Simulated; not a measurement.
# One crystal, many levels of theory: MoSSe/MoSSe (bilayer of trigonal-prismatic sheets)

Aim: the gap of MoSSe/MoSSe (bilayer of trigonal-prismatic sheets) at several levels of theory on one structure, with the time that each takes.

Calculated with an electronic-structure code; density functionals, hybrids and G0W0, plane waves, PAW.

### 1. The structure

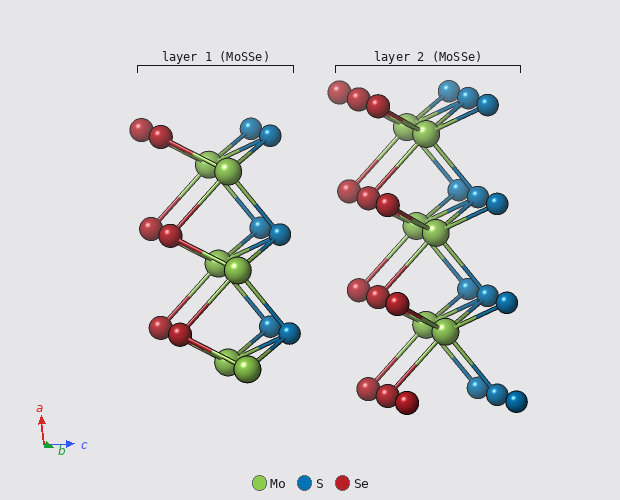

Start, viewed from the side, with the c axis across the page; molybdenum green, sulfur blue, selenium red. 3×2×1 cells are drawn. Bonds to atoms that aren't drawn are left out. Some periodic images of atoms are drawn too.

The cell holds 6 atoms: 2 Mo, 2 S and 2 Se. Its edges and angles: a = 3.217 Å, b = 3.217 Å, c = 42.000 Å, α = 90.0°, β = 90.0°, γ = 120.0°. Regions: layer 1 (MoSSe), 3 atoms (1 Mo, 1 S and 1 Se); layer 2 (MoSSe), 3 atoms (1 Mo, 1 S and 1 Se). Vacuum lies along c.

The structure was relaxed with PBE-D3(BJ). The runs that relaxed it are not among those shown. The Coulomb interaction is cut off across the vacuum.

The logs state that the PAW files were generated under PBE.

### 2. PBE on the 9×9×1 mesh

Levels along a band path and on the mesh show where this functional puts the band edges.

This step: DFT, PBE, plane waves, PAW; PAW set soft_1.

input.yaml reads:

```yaml
crystal:
  lattice:
    - [3.2167932101, 0.0, 0.0]
    - [-1.6083966051, 2.7858246387, 0.0]
    - [0.0, 0.0, 42.0]
  atoms:
    - { symbol: Mo, position: [0.3333333333, 0.6666666667, 0.4289612056] }
    - { symbol: S, position: [0.6666666667, 0.3333333333, 0.4653944444] }
    - { symbol: Se, position: [0.6666666667, 0.3333333333, 0.3882719404] }
    - { symbol: Mo, position: [0.6666666667, 0.3333333333, 0.5752284647] }
    - { symbol: S, position: [0.0, 0.0, 0.6117280596] }
    - { symbol: Se, position: [0.0, 0.0, 0.5345905573] }
  periodic: [true, true, false]
kpoints:
  mp_grid: { grid: [9, 9, 1] }
  band_path:
    path:
      - [0, 0, 0]
      - [0.5, 0, 0]
      - [0.3333333333333, 0.3333333333333, 0]
      - [0, 0, 0]
    npoints: 10
hamiltonian:
  xc: pbe
  pseudopotentials: { kind: paw, paw: { folder: soft_1 } }
scf:
  occupations: { method: fermi_dirac, width: 0.02 }
  n_extra_bands: 6
output:
  eigenvalues: true
  write_density: true
  write_potential: true
  elf: true
  volumetric_format: npy
```

On the command line:

```bash
dft run input.yaml --threads 4 --pin off --max-ram 17510MiB --backend cpu --events-out ev --progress --plain --runs-dir out
```

Numbers of over 12 decimals in the logs are rounded to 6 here.

The log of the run:

```text
scf.n_extra_bands = 6 over 36 filled bands (N_el = 72.0): the run solves 42 bands
Engine: dft, x86_64-unknown-linux-gnu
Pseudopotentials: kind: paw
Pseudopotential: Mo, paw, valence charge 14, recommended cutoff 420 eV (normal), soft_1/Mo.paw
Pseudopotential: S, paw, valence charge 6, recommended cutoff 420 eV (normal), soft_1/S.paw
Pseudopotential: Se, paw, valence charge 16, recommended cutoff 420 eV (normal), soft_1/Se.paw
Functional definition: PBE
  parameter kappa = 0.804
  parameter beta = 0.066725
  exchange = pbe_x(kappa = kappa, mu = beta*pi^2/3)
  correlation = pbe_c(beta = beta)
Crystal: 6 atoms, lattice volume = 376.380 Å³
Basis set: ecut = 420 eV, 7473 PW (Γ)
Bands: 42, of which v1, the nominal top of the filled ones, is band 36 counted from 1 (35 counted from 0)
Symmetry: 6 space group operations
Space group: P3m1 (ITA 156), of the structure as read, at distance tolerance 7.2e-5 Å
k-points: 12 of 81 (time reversal used)
Non-local potential: Mo, projectors of the file, l = 0: 3, l = 1: 2, l = 2: 2, l = 3: 1
Non-local potential: S, projectors of the file, l = 0: 2, l = 1: 2, l = 2: 1
Non-local potential: Se, projectors of the file, l = 0: 2, l = 1: 2, l = 2: 3, l = 3: 1
PAW form: soft (Blöchl's): semilocal exchange-correlation on the pseudo side does not see the compensation charge
PAW one-centre angular grid: Mo, 590 points (default); XC on 64 Gauss nodes
PAW one-centre angular grid: S, 110 points (default); XC on 64 Gauss nodes
PAW one-centre angular grid: Se, 590 points (default); XC on 64 Gauss nodes
Initial density: superposition of atomic densities (neutral atoms: chi_scale 0, normalization atom)
Initial wavefunctions: pseudopotential atomic-orbital guess
Functional: x = pbe(κ = 0.804, μ = 0.219515), c = pbe(β = 0.066725)
SCF iter   1: F=—  HF=-22661.407346 eV  |F-HF|=—  |Δ(HF+E_count)|=         —  Δρ=4.30e-2  dr2=1.08e1  ethr=3.10e-3  ⟨swp⟩=17.1  Hψ=3373  notcnv=0
preconditioner: auto → Resta (q_TF=auto, 2.071 Å⁻¹)  ε∞=2.9  [insulator: Δε(μ)=1.200 eV  Ē_g=8.351 eV  σ=0.020 eV  W_gap=1.00  n_scr=26 (ndim 8)  ℏωp=11.5 eV  f_vac=0.688  D(μ)=0.00/eV (n_scr^D=0)  ε∞_Penn≈2.9  vacuum switching on, ρ_ref=5.1e-3 e/Å³]
SCF iter   2: F=—  HF=-22660.071618 eV  |F-HF|=—  |Δ(HF+E_count)|=    1.34e0  Δρ=2.63e-2  dr2=8.63e0  ethr=3.10e-3  ⟨swp⟩=4.8  Hψ=1426  notcnv=0  defer=18
preconditioner: auto → LDOS  [insulator: Δε(μ)=0.079 eV  Ē_g=7.278 eV  σ=0.020 eV  W_gap=0.53  n_scr=26 (ndim 8)  ℏωp=11.5 eV  f_vac=0.689  D(μ)=0.81/eV (n_scr^D=8)  ε∞_Penn≈3.5  β→1.0]
SCF iter   3: F=—  HF=-22659.269830 eV  |F-HF|=—  |Δ(HF+E_count)|=   8.02e-1  Δρ=1.16e-2  dr2=2.11e0  ethr=3.10e-3  ⟨swp⟩=4.8  Hψ=1098  notcnv=0  defer=16
SCF iter   4: F=—  HF=-22659.086731 eV  |F-HF|=—  |Δ(HF+E_count)|=   1.83e-1  Δρ=5.89e-3  dr2=1.10e0  ethr=2.93e-3  ⟨swp⟩=3.8  Hψ=942  notcnv=0  defer=19
SCF iter   5: F=—  HF=-22659.000810 eV  |F-HF|=—  |Δ(HF+E_count)|=   8.59e-2  Δρ=3.15e-3  dr2=1.94e-1  ethr=1.53e-3  ⟨swp⟩=4.3  Hψ=1096  notcnv=0  defer=17
SCF iter   6: F=—  HF=-22658.990304 eV  |F-HF|=—  |Δ(HF+E_count)|=   1.05e-2  Δρ=1.67e-3  dr2=6.87e-2  ethr=2.70e-4  ⟨swp⟩=3.8  Hψ=819  notcnv=0  defer=17
SCF iter   7: F=—  HF=-22658.985103 eV  |F-HF|=—  |Δ(HF+E_count)|=   5.20e-3  Δρ=4.59e-4  dr2=3.64e-3  ethr=9.54e-5  ⟨swp⟩=3.6  Hψ=745  notcnv=0  defer=17
SCF iter   8: F=—  HF=-22658.985137 eV  |F-HF|=—  |Δ(HF+E_count)|=   3.39e-5  Δρ=3.18e-4  dr2=4.93e-4  ethr=5.05e-6  ⟨swp⟩=3.3  Hψ=1042  notcnv=0  defer=18
SCF iter   9: F=—  HF=-22658.985125 eV  |F-HF|=—  |Δ(HF+E_count)|=   1.26e-5  Δρ=1.65e-4  dr2=9.57e-5  ethr=6.84e-7  ⟨swp⟩=3.0  Hψ=1004  notcnv=0  defer=17
SCF iter  10: F=—  HF=-22658.985139 eV  |F-HF|=—  |Δ(HF+E_count)|=   1.47e-5  Δρ=6.53e-5  dr2=6.25e-6  ethr=1.33e-7  ⟨swp⟩=3.2  Hψ=871  notcnv=0  defer=17
SCF iter  11: F=—  HF=-22658.985149 eV  |F-HF|=—  |Δ(HF+E_count)|=   9.53e-6  Δρ=2.19e-5  dr2=8.59e-7  ethr=8.68e-9  ⟨swp⟩=3.2  Hψ=1074  notcnv=0  defer=17
SCF iter  12: F=-22658.985150 eV  HF=-22658.985150 eV  |F-HF|=8.94e-9  |Δ(HF+E_count)|=   1.35e-6  Δρ=5.45e-6  dr2=9.55e-8  ethr=1.39e-10  ⟨swp⟩=16.2  Hψ=2584  notcnv=0
SCF 1 converged in 12 iterations: F = -22658.985150 eV  dr2 = 9.55e-8
[...]
NSCF: frozen V_eff on 31 k-points
WARN: The output density's exchange-correlation potential varies sharply where the density is thin. Do not read a vacuum level from v_tot or v_xc, or from such a field of the output density. On a cell that repeats whose density bears no net charge and no dipole along the vacuum's axis use v_es (v_loc + v_h of the components); under efield.dipole_correction with no amplitude use v_es + v_field, which holds any externa [...]
SCF converged after 12 iterations
Free energy (F): -22658.985150 eV
Harris-Foulkes:  -22658.985150 eV  (|F-HF|=8.94e-9)
Internal energy: -22658.985150 eV  (E = F + TS)
E sigma→0 (E₀):  -22658.985150 eV
Fermi energy:    -4.676276 eV
--- Per-component energies (eV) ---
  E_band       = -2194.630267
  E_kinetic    = 1279.764532
  E_local      = -357126.438764  (includes V_loc(G=0)·N_el)
  E_nonlocal   = -343.165534
  E_hartree    = 177748.526330
  E_xc         = -702.129207
  E_vxc        = -787.924703  (∫ρ·V_xc dr)
  E_paw        = -11900.368300  (= ΣΔE_a)
  E_vpaw       = -713.947876  (= ΣTr[D̂ρ^β])
  E_aug_tail   = -0.000646  (compensation charges beyond the density's cutoff)
  E_ewald      = 168384.826440
  E_smearing   = -0.000000  (= −TS)
  E_closure    = -0.000000  (closes the sum)
  Σ components = -22658.985150   (vs F -22658.985150, Δ=0.00e0)
--- Band table (eV; the first three rows and the last of 12) ---
  k-point 0: bands = [... 32 lower, -6.5015, -6.5015, -5.7377, -5.1020, -3.0579, -3.0579, -2.6850, -2.6850, ... 2 higher]
  k-point 1: bands = [... 32 lower, -6.7284, -6.5185, -5.7251, -5.3536, -3.3652, -3.1605, -3.0253, -2.7169, ... 2 higher]
  k-point 2: bands = [... 32 lower, -6.8355, -6.7559, -6.2750, -5.8954, -3.9519, -3.4415, -3.4105, -2.8654, ... 2 higher]
  k-point 11: bands = [... 32 lower, -7.8901, -7.5416, -5.8966, -5.3525, -4.2356, -3.6769, -3.1490, -2.5798, ... 2 higher]
```

The job ended after 15 s (4 threads of Intel Xeon Platinum 8375C at 2.90GHz (Ice Lake), shared host; peak memory 0.88 GiB).

Numbers from this step:

```yaml
filled_bands: 36
gap: 0.8664 eV
valence_top_at: Γ
conduction_bottom_at: K
least_direct_gap: 1.117 eV
cell_height: 42 Å
thickness_between_outer_atoms: 9.385 Å
ionisation_potential_top_face: 5.757 eV
electron_affinity_top_face: 4.891 eV
```

Over mesh and path the gap is 0.866 eV, from k = Γ to k = (0.333, 0.333, 0.000). The least direct gap found is 1.117 eV, at k = (0.333, 0.333, 0.000). The program's warnings for this run: xc potential rough in thin density.

### 3. PBE+SOC on the 9×9×1 mesh

This run has two-component orbitals with spin-orbit coupling.

This step: DFT, PBE with spin-orbit coupling, plane waves, PAW; PAW set soft_1.

Changes to input.yaml since step 2:

```diff
@@ -16,19 +16,14 @@
   band_path:
-    path:
-      - [0, 0, 0]
-      - [0.5, 0, 0]
-      - [0.3333333333333, 0.3333333333333, 0]
-      - [0, 0, 0]
-    npoints: 10
+    path: [[0.0, 0.0, 0.0], [0.5, 0.0, 0.0], [0.3333333333, 0.3333333333, 0.0]]
+    npoints: 1
 hamiltonian:
   xc: pbe
-  pseudopotentials: { kind: paw, paw: { folder: soft_1 } }
+  pseudopotentials: { kind: paw_fr, paw: { folder: soft_1 } }
 scf:
   occupations: { method: fermi_dirac, width: 0.02 }
-  n_extra_bands: 6
+  n_extra_bands: 12
+magnetization:
+  noncollinear: true
+  spin_orbit: true
 output:
   eigenvalues: true
-  write_density: true
-  write_potential: true
-  elf: true
-  volumetric_format: npy
```

The log of the run:

```text
[...]
non-collinear run that drives no moment, with spin-orbit: no starting moment large enough to seed its density (crystal.atoms[].spin), no starting occupations that ask for one, no magnetisation constraint and no magnetic field, so the semilocal B_xc is pinned to zero
Crystal: 6 atoms, lattice volume = 376.380 Å³
Basis set: ecut = 420 eV, 7473 PW (Γ)
Bands: 84, of which v1, the nominal top of the filled ones, is band 72 counted from 1 (71 counted from 0)
Symmetry: 6 space group operations + 6 with time reversal
[...]
k-points: 12 of 81 (time reversal used)
Projection manifold: j_resolved (fully-relativistic pseudo-atomic orbitals)
[...]
SCF iter   1: F=—  HF=-22664.090530 eV  |F-HF|=—  |Δ(HF+E_count)|=         —  Δρ=4.31e-2  dr2=1.09e1  dr2_m=0.00e0 (ungated)  ethr=3.10e-3  |M|=0.00e0 ∫|m|=0.00e0 μB  |m|>n=0.0e0 m-floor=0.0e0 τ_xc=0.0e0  β_m=0.30  ⟨swp⟩=11.9  Hψ=6523  notcnv=0
[...]
site 1: m = (+0.0000, +0.0000, +0.0000) μB, |m| = 0.0000 μB  (R = 0.99 Å)
  site 2: m = (+0.0000, +0.0000, +0.0000) μB, |m| = 0.0000 μB  (R = 1.04 Å)
  site 3: m = (+0.0000, +0.0000, +0.0000) μB, |m| = 0.0000 μB  (R = 0.99 Å)
  site 4: m = (+0.0000, +0.0000, +0.0000) μB, |m| = 0.0000 μB  (R = 0.99 Å)
  site 5: m = (+0.0000, +0.0000, +0.0000) μB, |m| = 0.0000 μB  (R = 1.04 Å)
Free energy (F): -22661.661164 eV
[...]
Internal energy: -22661.661164 eV  (E = F + TS)
E sigma→0 (E₀):  -22661.661164 eV
Fermi energy:    -4.672493 eV
[...]
--- Band table (eV; the first three rows and the last of 12) ---
  k-point 0: bands = [... 68 lower, -5.7334, -5.7334, -5.0929, -5.0929, -3.1078, -3.1078, -3.0212, -3.0212, ... 8 higher]
  k-point 1: bands = [... 68 lower, -5.7308, -5.7171, -5.3474, -5.3419, -3.3857, -3.3744, -3.1670, -3.1532, ... 8 higher]
  k-point 2: bands = [... 68 lower, -6.2728, -6.2643, -5.8985, -5.8810, -3.9645, -3.9348, -3.4604, -3.4427, ... 8 higher]
  k-point 11: bands = [... 68 lower, -5.9770, -5.8100, -5.4313, -5.2649, -4.2429, -4.2293, -3.6834, -3.6693, ... 8 higher]
[key lines of the parts left out:]
SCF converged after 14 iterations
Magnetization: |M| = 0.0000 μB,  M = (+0.0000, +0.0000, +0.0000) μB
```

Run time: 78 s. Hardware: 4 threads; peak memory 2.6 GiB; 4.7 min of CPU time.

This step gave:

| Property | Result |
| --- | --- |
| gap | 0.8500 eV |
| valence top at | Γ |
| conduction bottom at | K |
| least direct gap | 1.022 eV |
| cell height | 42 Å |
| thickness between outer atoms | 9.385 Å |
| ionisation potential (top face) | 5.750 eV |
| electron affinity (top face) | 4.900 eV |

Over mesh and listed points the gap is 0.850 eV, from k = Γ to k = (0.333, 0.333, 0.000). The least direct gap found is 1.022 eV, at k = (0.333, 0.333, 0.000). PBE+SOC against PBE: 0.850 − 0.866 = −0.016 eV, with the same mesh, set of files (read in its fully relativistic form for the spin-orbit run) and cutoff, and both edges at the same k points. The spin-orbit run sees mesh and listed points alone, so its gap is an upper bound: the coupling can move an edge off these points, the more so as this crystal has no centre of inversion, and the change over the zone, its sign included where it is small, is not known.

### 4. HSE06 on the 6×6×1 mesh

HSE06 mixes in a quarter of exact exchange at short range.

This step: DFT, HSE06, plane waves, PAW; PAW set soft_1.

Changes to input.yaml since step 3:

```diff
@@ -14,3 +14,3 @@
 kpoints:
-  mp_grid: { grid: [9, 9, 1] }
+  mp_grid: { grid: [6, 6, 1] }
   band_path:
@@ -19,11 +19,12 @@
 hamiltonian:
-  xc: pbe
-  pseudopotentials: { kind: paw_fr, paw: { folder: soft_1 } }
+  xc: hse06
+  pseudopotentials: { kind: paw, paw: { folder: soft_1 } }
 scf:
-  occupations: { method: fermi_dirac, width: 0.02 }
-  n_extra_bands: 12
-magnetization:
-  noncollinear: true
-  spin_orbit: true
+  occupations: { method: fixed }
+  n_extra_bands: 6
 output:
   eigenvalues: true
+  write_density: true
+  write_potential: true
+  elf: true
+  volumetric_format: npy
```

The log of the run:

```text
[...]
davidson cushion auto → on  (no smearing: the cushion is to keep the highest requested band from converging to the state above it; pin scf.eigensolver.cushion to override)
Crystal: 6 atoms, lattice volume = 376.380 Å³
Basis set: ecut = 420 eV, 7473 PW (Γ)
Bands: 42, of which v1, the nominal top of the filled ones, is band 36 counted from 1 (35 counted from 0)
Symmetry: 6 space group operations
[...]
k-points: 7 of 36 (time reversal used)
[...]
k-point 0: bands = [... 32 lower, -7.0419, -7.0419, -6.2426, -5.5179, -2.8061, -2.8061, -2.4395, -2.4395, ... 2 higher]
  k-point 1: bands = [... 32 lower, -7.4844, -7.1894, -6.4703, -6.0954, -3.5730, -3.0747, -3.0305, -2.6162, ... 2 higher]
  k-point 2: bands = [... 32 lower, -7.6206, -7.3360, -6.9957, -6.8449, -3.6855, -3.5778, -2.9952, -2.9392, ... 2 higher]
  k-point 6: bands = [... 32 lower, -8.6879, -8.3095, -6.3473, -5.7349, -4.2183, -3.5853, -2.8796, -2.2523, ... 2 higher]
  the weakly bound empty levels are not read free of the cell's end (exact_exchange)
[key lines of the parts left out:]
Free energy (F): -22666.946082 eV
Fermi energy:    -5.517871 eV
```

The job ended after 2.7 min (4 threads; peak memory 5.9 GiB; 9.5 min of CPU time).

This step gave:

```yaml
gap: 1.300 eV
valence_top_at: Γ
conduction_bottom_at: K
least_direct_gap: 1.517 eV
ionisation_potential_top_face: 6.223 eV
electron_affinity_top_face: 4.924 eV
exact_exchange_fraction: 0.25
```

Over mesh and listed points the gap is 1.300 eV, from k = Γ to k = (0.333, 0.333, 0.000). The least direct gap found is 1.517 eV, at k = (0.333, 0.333, 0.000). HSE06 against PBE: 1.300 − 0.866 = +0.434 eV. The runs also differ in mesh (9×9×1 and 6×6×1), so how much of this comes from the functional alone is not known. The program's warnings for this run: metallic iterate; xc potential rough in thin density.

(Part 1 of 2 ends here.)

[Paths, hosts, dates, memory and timing lines, banners, echoed tables and standing remarks are left out of the program output.]

[Logs are printed without paths, hosts, clocks, repeated set-up lines and the standing remarks that a program may print on its own settings, such as how far it seeks lower states.]

[Runs of the session that timed out or met a known fault of the program may be left out.]

[Cells called generated may have been cut or substituted from an entry of the Crystallography Open Database or the Materials Project.]

[Hosts, paths, dates, database ids (printed as entryN), source tags and the programs' standing remarks are cut or masked in the printed files.]
